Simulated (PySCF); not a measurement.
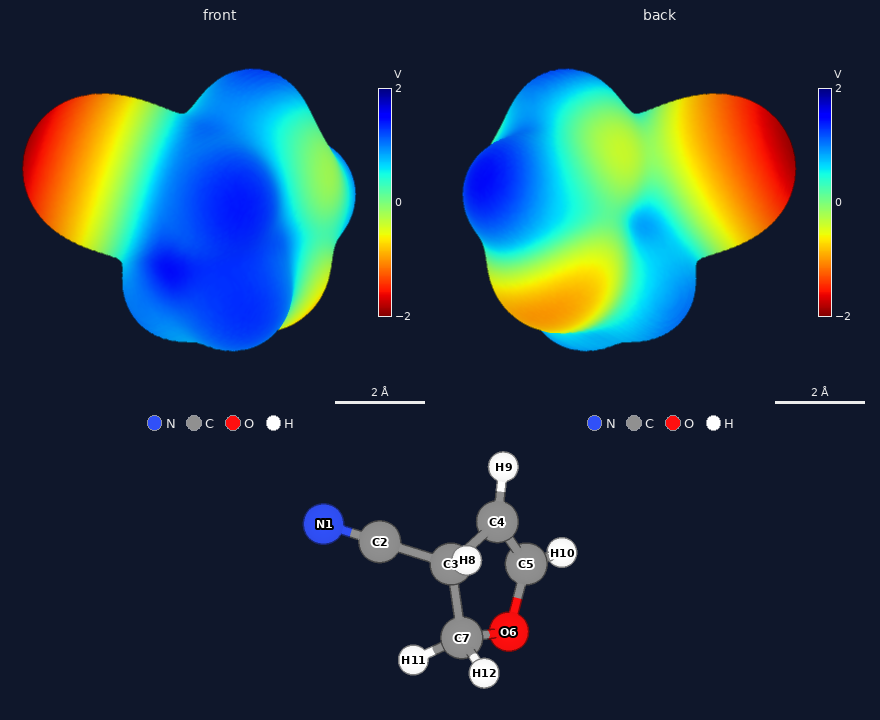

The picture shows: C$_{5}$H$_{5}$NO. The molecular electrostatic potential painted on the density surface at 0.002 e/bohr³, seen from the front and from behind; red is negative and blue positive. The bare structure is drawn below in the same view.

Geometry: GFN2-xTB.

Method: PySCF 2.14.0, PBE0/pcSseg-1, SCF density, gas phase, non-relativistic.

```yaml
atoms:
  - { symbol: N, position_ang: [-1.8744, 2.1155, -0.8120] }
  - { symbol: C, position_ang: [-1.2865, 1.3241, -0.2341] }
  - { symbol: C, position_ang: [-0.5227, 0.3231, 0.4752] }
  - { symbol: C, position_ang: [0.9596, 0.6269, 0.4160] }
  - { symbol: C, position_ang: [1.5690, -0.3734, -0.2042] }
  - { symbol: O, position_ang: [0.7621, -1.3873, -0.6016] }
  - { symbol: C, position_ang: [-0.5741, -1.0555, -0.2326] }
  - { symbol: H, position_ang: [-0.8943, 0.2766, 1.5056] }
  - { symbol: H, position_ang: [1.3932, 1.5241, 0.8061] }
  - { symbol: H, position_ang: [2.6110, -0.5061, -0.4303] }
  - { symbol: H, position_ang: [-1.1869, -1.0266, -1.1399] }
  - { symbol: H, position_ang: [-0.9548, -1.8419, 0.4258] }
```

Question: Describe the electrostatic potential map.

Answer: The most negative region (about −1.9 V) lies over N1, the most positive (about +1.4 V) over C3, C7, H8 and H10. N1 is a likely acceptor of a hydrogen bond.

Question: What dipole moment does the calculation give?

Answer: Its dipole moment is 3.45 D.

Cost: the PBE0/pcSseg-1 NMR shielding run behind this (12 atoms in its input) took 17 s of wall time on one thread of Intel Xeon Platinum 8488C, with a peak memory of 0.7 GiB. The host was shared with other jobs, which can slow a run.
